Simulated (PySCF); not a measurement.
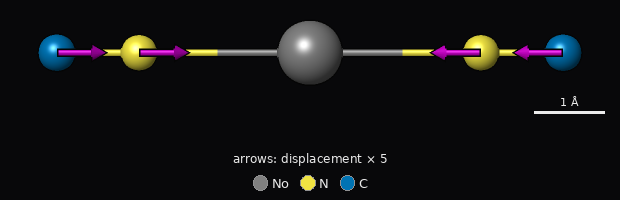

This is a relaxation of NoC$_{2}$N$_{2}$. The starting structure is drawn; purple arrows show the displacements, magnified 5 times. The two geometries are superimposed by the best rigid fit.

The picture is a ball-and-stick view, seen face on.

Method: RKS PBE0, No Stuttgart RSC 1997 with ECP60, N def2-SVP, C def2-SVP; non-relativistic Hamiltonian with scalar-relativistic core potentials; density fitting in PySCF. Set-up: symmetry kept (D∞h).

### What did the optimiser do to the structure, and how much energy did it gain?

The largest moves after the best rigid fit, 0.15 Å, are those of N and C atoms. Largest moves by element: N 0.15 Å, C 0.15 Å. No stays in place. Near-neighbour distances that change, for instance: N–No 2.453 → 2.304 Å. Over 5 geometry steps the energy falls by 5.01 kcal/mol. The largest force component goes from 1.4 to 0.0027 eV/Å.

Time and hardware: the PySCF run behind this (5 atoms in its input) took 37 s (wall time) on 4 threads of Intel Xeon Platinum 8488C (Sapphire Rapids). The host was shared with other jobs.
